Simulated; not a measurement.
**Run report: C2H6Si (charge +1), geometry relaxation**

C2H6Si, charge +1, multiplicity 2, computed with HF/3-21G, UHF.

The geometry was optimised with HF/3-21G.

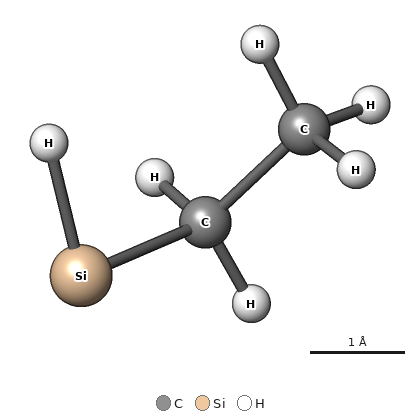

Fig. 1: The structure as given in the input (ball-and-stick view, seen at a tilt).

### The input
```yaml
crystal:
  periodic: [false, false, false]
  atoms:
    - symbol: C
      position_ang: [-0.589767, 0.501346, -0.569899]
    - symbol: C
      position_ang: [0.402360, -0.619815, -0.158002]
    - symbol: Si
      position_ang: [1.541284, -0.173260, 1.360724]
    - symbol: H
      position_ang: [-1.178676, 0.194396, -1.427422]
    - symbol: H
      position_ang: [-0.065780, 1.412152, -0.843037]
    - symbol: H
      position_ang: [-1.266684, 0.732333, 0.243998]
    - symbol: H
      position_ang: [1.019208, -0.898544, -1.005263]
    - symbol: H
      position_ang: [-0.167987, -1.509236, 0.119633]
    - symbol: H
      position_ang: [0.394742, 0.314228, 2.262068]
basis:
  gaussian: {orbitals: 3-21G.json}
total_charge: 1
magnetization: {spin_polarized: true, initial_magnetization: 1}
hamiltonian: {xc: hf}
relax: {}
```

Run on 1 thread of Arm Neoverse V1, 112 GiB of memory available, shared host.

Launched with:
```bash
dft run job.yaml --threads 1 --pin off --max-ram 3480MiB --events-out events.jsonl --progress --plain --runs-dir runs
```

### What the program printed
```
The last accepted step is kept in runs//last_step.txt (removed where the run ends without a failure and the disk answers)
Functional definition: HF
  name "HF"
  exchange = exact_x
  correlation = 0
561 factors; integrals over basis functions are off by at most 5.0e-4 eV
mean field evaluation 1: about -9951.3579 eV, gradient 2.7e1 eV
mean field evaluation 2: about -9951.3513 eV, gradient 2.7e1 eV
mean field evaluation 4: about -9955.4857 eV, gradient 2.0e0 eV
mean field evaluation 8: about -9955.5668 eV, gradient 1.3e-1 eV
mean field evaluation 16: about -9953.5541 eV, gradient 3.1e0 eV
mean field evaluation 32: about -9955.5684 eV, gradient 9.6e-3 eV
mean field -9955.56837386 eV, -365.8603896126 hartree, gradient 1.6e-5 eV, S^2 0.756455; 1 other end points of the search recorded, 0 dependent functions left out
the calculation of the forces begins
reference -9955.56837386 eV, -365.8603896126 hartree; 16, 15 occupied and 27, 28 virtual orbitals, 561 factors
relax step   1: F+E_penalty+E_count = -9955.56837386 eV  Δ(F+E_penalty+E_count) = +0.000e0 eV  max|allowed force component| = 2.551e0 eV/Å  Δτ_max = 0.0000 Å  (63 SCF iters, accepted)
these checks for a lower state are left out or cut short: starts, cluster_reference, orbital_swaps, neighbouring_geometries, increment
561 factors; integrals over basis functions are off by at most 5.0e-4 eV
mean field -9955.92097918 eV, -365.8733476194 hartree, gradient 6.0e-5 eV, S^2 0.754995; 0 other end points of the search recorded, 0 dependent functions left out
the calculation of the forces begins
reference -9955.92097918 eV, -365.8733476194 hartree; 16, 15 occupied and 27, 28 virtual orbitals, 561 factors
relax step   2: F+E_penalty+E_count = -9955.92097918 eV  Δ(F+E_penalty+E_count) = -3.526e-1 eV  max|allowed force component| = 9.497e-1 eV/Å  Δτ_max = 0.1981 Å  (37 SCF iters, accepted)
these checks for a lower state are left out or cut short: starts, cluster_reference, orbital_swaps, neighbouring_geometries, increment
561 factors; integrals over basis functions are off by at most 5.0e-4 eV
mean field -9955.96860030 eV, -365.8750976630 hartree, gradient 7.3e-5 eV, S^2 0.753849; 0 other end points of the search recorded, 0 dependent functions left out
the calculation of the forces begins
reference -9955.96860030 eV, -365.8750976630 hartree; 16, 15 occupied and 27, 28 virtual orbitals, 561 factors
relax step   3: F+E_penalty+E_count = -9955.96860030 eV  Δ(F+E_penalty+E_count) = -4.762e-2 eV  max|allowed force component| = 5.808e-1 eV/Å  Δτ_max = 0.0678 Å  (31 SCF iters, accepted)
these checks for a lower state are left out or cut short: starts, cluster_reference, orbital_swaps, neighbouring_geometries, increment
561 factors; integrals over basis functions are off by at most 5.1e-4 eV
mean field -9955.96831987 eV, -365.8750873577 hartree, gradient 6.6e-5 eV, S^2 0.752152; 0 other end points of the search recorded, 0 dependent functions left out
the calculation of the forces begins
reference -9955.96831987 eV, -365.8750873577 hartree; 16, 15 occupied and 27, 28 virtual orbitals, 561 factors
relax step   4: F+E_penalty+E_count = -9955.96831987 eV  Δ(F+E_penalty+E_count) = +2.804e-4 eV  max|allowed force component| = 7.717e-1 eV/Å  Δτ_max = 0.1994 Å  (36 SCF iters, rejected (line search))
these checks for a lower state are left out or cut short: starts, cluster_reference, orbital_swaps, neighbouring_geometries, increment
561 factors; integrals over basis functions are off by at most 5.0e-4 eV
mean field -9955.99534862 eV, -365.8760806457 hartree, gradient 1.4e-5 eV, S^2 0.752729; 0 other end points of the search recorded, 0 dependent functions left out
the calculation of the forces begins
reference -9955.99534862 eV, -365.8760806457 hartree; 16, 15 occupied and 27, 28 virtual orbitals, 561 factors
relax step   5: F+E_penalty+E_count = -9955.99534862 eV  Δ(F+E_penalty+E_count) = -2.675e-2 eV  max|allowed force component| = 7.629e-2 eV/Å  Δτ_max = 0.0972 Å  (33 SCF iters, accepted)
these checks for a lower state are left out or cut short: starts, cluster_reference, orbital_swaps, neighbouring_geometries, increment
561 factors; integrals over basis functions are off by at most 5.0e-4 eV
mean field evaluation 64: about -9955.9924 eV, gradient 9.5e-1 eV
mean field -9955.99758134 eV, -365.8761626968 hartree, gradient 1.8e-5 eV, S^2 0.752503; 0 other end points of the search recorded, 0 dependent functions left out
the calculation of the forces begins
reference -9955.99758134 eV, -365.8761626968 hartree; 16, 15 occupied and 27, 28 virtual orbitals, 561 factors
relax step   6: F+E_penalty+E_count = -9955.99758134 eV  Δ(F+E_penalty+E_count) = -2.233e-3 eV  max|allowed force component| = 5.700e-2 eV/Å  Δτ_max = 0.0796 Å  (32 SCF iters, accepted)
these checks for a lower state are left out or cut short: starts, cluster_reference, orbital_swaps, neighbouring_geometries, increment
561 factors; integrals over basis functions are off by at most 5.0e-4 eV
mean field -9955.99781746 eV, -365.8761713738 hartree, gradient 6.6e-5 eV, S^2 0.752527; 0 other end points of the search recorded, 0 dependent functions left out
the calculation of the forces begins
reference -9955.99781746 eV, -365.8761713738 hartree; 16, 15 occupied and 27, 28 virtual orbitals, 561 factors
relax step   7: F+E_penalty+E_count = -9955.99781746 eV  Δ(F+E_penalty+E_count) = -2.361e-4 eV  max|allowed force component| = 8.500e-3 eV/Å  Δτ_max = 0.0059 Å  (32 SCF iters, accepted)
```

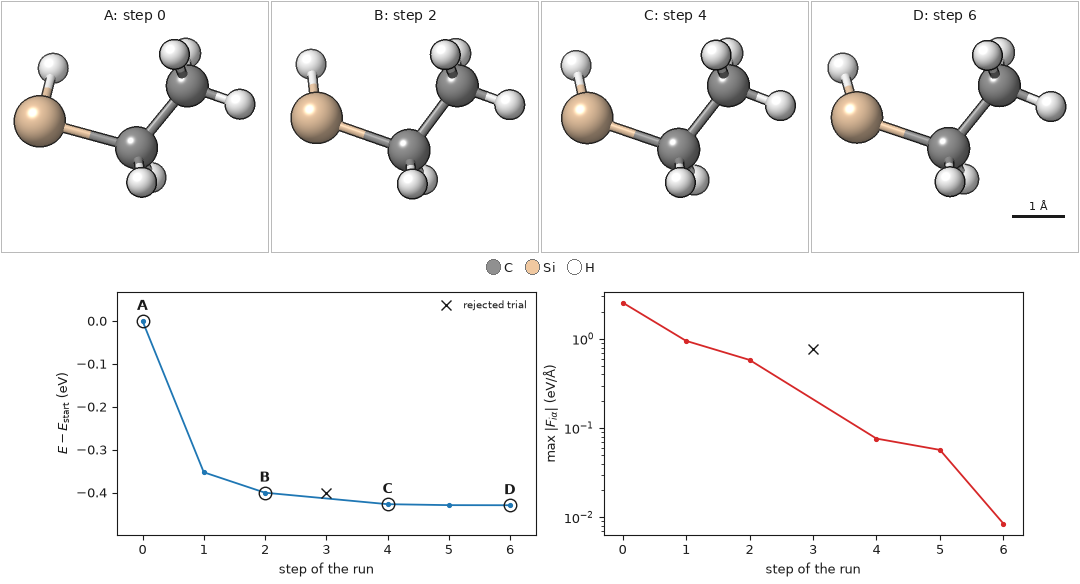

Fig. 2: Frames of the relaxation (ball-and-stick view, seen at a tilt) above the curves, on which the letters mark them (the first geometry is step 0 here and step 1 in the log).

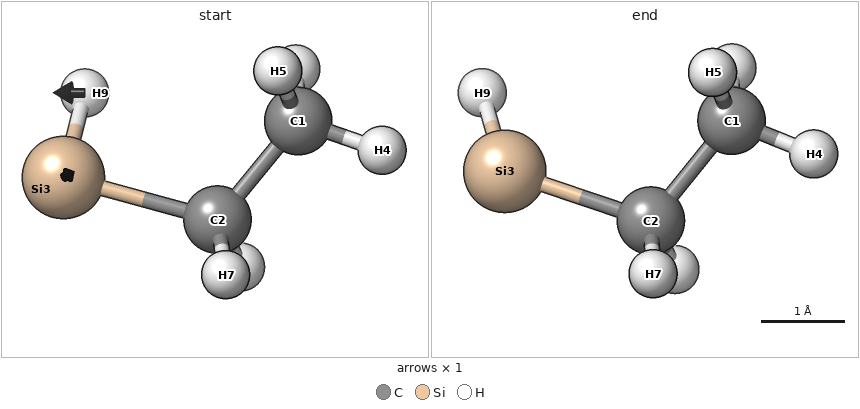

Fig. 3: Before (left) and after (right) the relaxation, at one scale (ball-and-stick view, seen at a tilt). The black arrows give the displacements, at true length. The energy falls by 0.429 eV in 6 geometry steps. Largest force component: 2.6 eV/Å at the start, 0.0085 eV/Å at the end. The line search rejected the trial step at point 3 (counted from 0) and went back. H9 moves most after the best rigid fit: 0.40 Å. By element the largest moves are H 0.40 Å, Si 0.18 Å, C 0.05 Å. Among the contacts that change: C2–Si3 1.950 → 1.897 Å, Si3–H9 1.538 → 1.485 Å, C1–C2 1.553 → 1.567 Å. Among the angles that change: C2–Si3–H9 95.4° → 119.9°, C1–C2–Si3 114.5° → 111.0°, C2–C1–H4 110.6° → 107.4°. (Atoms are counted from 1 in the order of the input.)

```
561 factors; integrals over basis functions are off by at most 5.0e-4 eV
mean field -9955.99781746 eV, -365.8761713738 hartree, gradient 6.6e-5 eV, S^2 0.752527; 1 other end points of the search recorded, 0 dependent functions left out
the calculation of the forces begins
reference -9955.99781746 eV, -365.8761713738 hartree; 16, 15 occupied and 27, 28 virtual orbitals, 561 factors
Total energy: -9955.99781746 eV, -365.8761713738 hartree
Atom 0 at    -0.606331     0.512593    -0.614068 Å, force    -0.003042    -0.003173    -0.000297 eV/Å
Atom 1 at     0.380277    -0.629789    -0.191532 Å, force     0.001190    -0.005379    -0.008500 eV/Å
Atom 2 at     1.358040    -0.143163     1.359151 Å, force    -0.004816     0.003870     0.007100 eV/Å
Atom 3 at    -1.168625     0.155500    -1.467555 Å, force     0.003365    -0.004516    -0.000563 eV/Å
Atom 4 at    -0.079933     1.407965    -0.917293 Å, force     0.002230     0.003126     0.004551 eV/Å
Atom 5 at    -1.309425     0.751975     0.172966 Å, force     0.000225     0.000305     0.000010 eV/Å
Atom 6 at     1.058491    -0.875566    -0.997823 Å, force    -0.003692     0.000657     0.001075 eV/Å
Atom 7 at    -0.182275    -1.529326     0.060209 Å, force    -0.002011     0.003907    -0.003370 eV/Å
Atom 8 at     0.638481     0.303410     2.578745 Å, force     0.006551     0.001203    -0.000007 eV/Å
Dipole moment:     0.455606    -0.095677     0.502611 e Å
```

### Trajectory as extended XYZ (Å, eV, eV/Å), 7 frames, from step=1 to step=7
```
9
Properties=species:S:1:pos:R:3:forces:R:3 step=1 energy=-9955.56837
C    -0.5898    0.5013   -0.5699    0.2509   0.8326   0.6880
C     0.4024   -0.6198   -0.1580    0.9335  -0.7480  -1.2857
Si    1.5413   -0.1733    1.3607   -2.5507   0.2910  -0.1366
H    -1.1787    0.1944   -1.4274    0.1815  -0.2945   0.0897
H    -0.0658    1.4122   -0.8430   -0.0842  -0.0684  -0.0697
H    -1.2667    0.7323    0.2440   -0.0799  -0.0007  -0.0803
H     1.0192   -0.8985   -1.0053   -0.1296  -0.0440  -0.0069
H    -0.1680   -1.5092    0.1196    0.2472  -0.0007   0.3556
H     0.3947    0.3142    2.2621    1.2312   0.0325   0.4459
9
Properties=species:S:1:pos:R:3:forces:R:3 step=2 energy=-9955.92098
C    -0.5724    0.5125   -0.5631   -0.1540  -0.0467  -0.3376
C     0.4114   -0.6561   -0.2484    0.0702   0.0465   0.9497
Si    1.3770   -0.1488    1.3449   -0.4706   0.1377  -0.0101
H    -1.1654    0.1867   -1.4107   -0.0660   0.1241   0.0154
H    -0.0614    1.4231   -0.8508    0.0395  -0.0645  -0.0279
H    -1.2502    0.7276    0.2545    0.0537  -0.0984  -0.0060
H     1.0281   -0.9361   -1.0863    0.1325   0.0718   0.0376
H    -0.1390   -1.5335    0.1051   -0.0764   0.0229  -0.3209
H     0.4606    0.3782    2.4376    0.4712  -0.1934  -0.3002
9
Properties=species:S:1:pos:R:3:forces:R:3 step=3 energy=-9955.96860
C    -0.5829    0.5087   -0.5783   -0.0807   0.0223  -0.1701
C     0.4021   -0.6520   -0.2289   -0.0019  -0.0005   0.5808
Si    1.3698   -0.1516    1.3558   -0.3424   0.0147  -0.1301
H    -1.1753    0.1836   -1.4259   -0.0004   0.0289   0.0151
H    -0.0647    1.4138   -0.8691    0.0172  -0.0280  -0.0120
H    -1.2623    0.7289    0.2357    0.0126  -0.0329  -0.0070
H     1.0474   -0.9110   -1.0536    0.0837   0.0251   0.0188
H    -0.1624   -1.5400    0.0723    0.0524   0.0618  -0.1707
H     0.5170    0.3731    2.4748    0.2595  -0.0914  -0.1248
9
Properties=species:S:1:pos:R:3:forces:R:3 step=4 energy=-9955.96832 accepted=F
C    -0.6116    0.5093   -0.6278    0.0065  -0.0366   0.2830
C     0.3693   -0.6259   -0.1709   -0.0214   0.1258  -0.7717
Si    1.3393   -0.1578    1.3425    0.2351   0.2394   0.7562
H    -1.1768    0.1667   -1.4849    0.0871  -0.1056   0.0274
H    -0.0736    1.4010   -0.9164   -0.0402   0.0736   0.0017
H    -1.3049    0.7304    0.1696   -0.1695   0.2034  -0.0564
H     1.0610   -0.8567   -0.9644    0.1003  -0.1186  -0.2119
H    -0.1823   -1.5277    0.0446   -0.2579  -0.3278   0.1295
H     0.6684    0.3143    2.5905    0.0602  -0.0536  -0.1579
9
Properties=species:S:1:pos:R:3:forces:R:3 step=5 energy=-9955.99535
C    -0.5980    0.5093   -0.5965   -0.0006  -0.0033  -0.0231
C     0.3876   -0.6435   -0.2018   -0.0350  -0.0120   0.0083
Si    1.3542   -0.1566    1.3551   -0.0581   0.0101   0.0683
H    -1.1724    0.1714   -1.4498    0.0087  -0.0080  -0.0058
H    -0.0706    1.4080   -0.8884   -0.0051   0.0065  -0.0056
H    -1.2908    0.7375    0.2032   -0.0058   0.0036  -0.0119
H     1.0621   -0.8850   -1.0125   -0.0091   0.0138   0.0073
H    -0.1790   -1.5430    0.0443    0.0287   0.0145  -0.0068
H     0.5955    0.3556    2.5293    0.0763  -0.0252  -0.0307
9
Properties=species:S:1:pos:R:3:forces:R:3 step=6 energy=-9955.99758
C    -0.6048    0.5120   -0.6117   -0.0570  -0.0059  -0.0487
C     0.3803   -0.6316   -0.1925   -0.0015   0.0028  -0.0102
Si    1.3528   -0.1449    1.3595    0.0521   0.0036   0.0193
H    -1.1694    0.1563   -1.4651    0.0118   0.0018   0.0171
H    -0.0784    1.4066   -0.9173    0.0097   0.0031   0.0140
H    -1.3078    0.7533    0.1752    0.0100  -0.0048   0.0027
H     1.0579   -0.8741   -1.0004    0.0110   0.0011   0.0155
H    -0.1794   -1.5331    0.0566   -0.0257  -0.0005  -0.0059
H     0.6375    0.3091    2.5784   -0.0104  -0.0012  -0.0038
9
Properties=species:S:1:pos:R:3:forces:R:3 step=7 energy=-9955.99782
C    -0.6063    0.5126   -0.6141   -0.0030  -0.0032  -0.0003
C     0.3803   -0.6298   -0.1915    0.0012  -0.0054  -0.0085
Si    1.3580   -0.1432    1.3592   -0.0048   0.0039   0.0071
H    -1.1686    0.1555   -1.4676    0.0034  -0.0045  -0.0006
H    -0.0799    1.4080   -0.9173    0.0022   0.0031   0.0046
H    -1.3094    0.7520    0.1730    0.0002   0.0003   0.0000
H     1.0585   -0.8756   -0.9978   -0.0037   0.0007   0.0011
H    -0.1823   -1.5293    0.0602   -0.0020   0.0039  -0.0034
H     0.6385    0.3034    2.5787    0.0066   0.0012   0.0000
```

### Summary

```csv
quantity,value
outcome,converged
total energy,−365.876171 hartree
basis functions,43
largest force,0.010 eV/Å
⟨S²⟩,0.753
SCF solution under orbital rotations,stable
wall time,5.1 s
peak memory,0.093 GiB
```
